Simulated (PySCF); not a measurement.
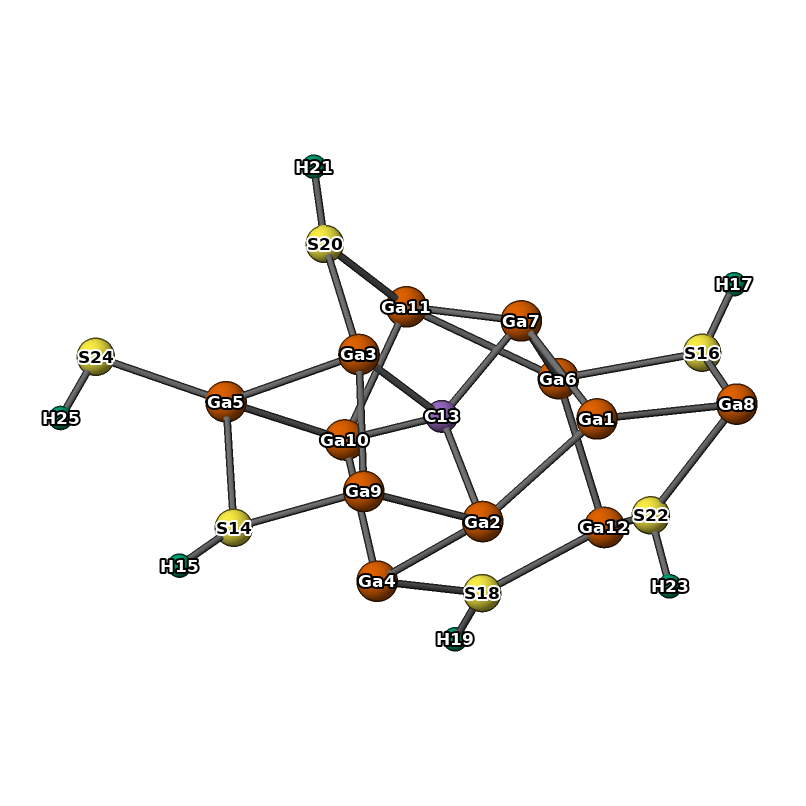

The questions are on isotropic NMR shieldings of the S atoms. Computed geometry: GFN1-xTB optimisation. No frequency run is at hand to confirm it as a minimum. Level of theory: GIAO PBE/pcSseg-1 NMR shielding, non-relativistic, gas phase (PySCF 2.14.0).

**Which S atom is the most shielded (lowest chemical shift)?**

S22 (597.2 ppm).

**Which S atom is the least shielded (highest chemical shift)?**

S18 (349.2 ppm).

**How wide is the range of S shifts?**

248.0 ppm.

Give the isotropic NMR shieldings of the S atoms atom by atom.

```tsv
atom	σ (ppm)
S14	504.8
S16	444.1
S18	349.2
S20	375.6
S22	597.2
S24	429.7
```

The geometry is semi-empirical. Around Ga such bond lengths and angles can be off by a tenth of an ångström or more and by several degrees, and values that hang on the shape move with them.

Run time: the PBE/pcSseg-1 NMR shielding run behind this (25 atoms in its input) needed 50 s on 4 threads of Arm Neoverse N1, with a peak memory of 2.1 GiB. The host was shared, so the time is rough.
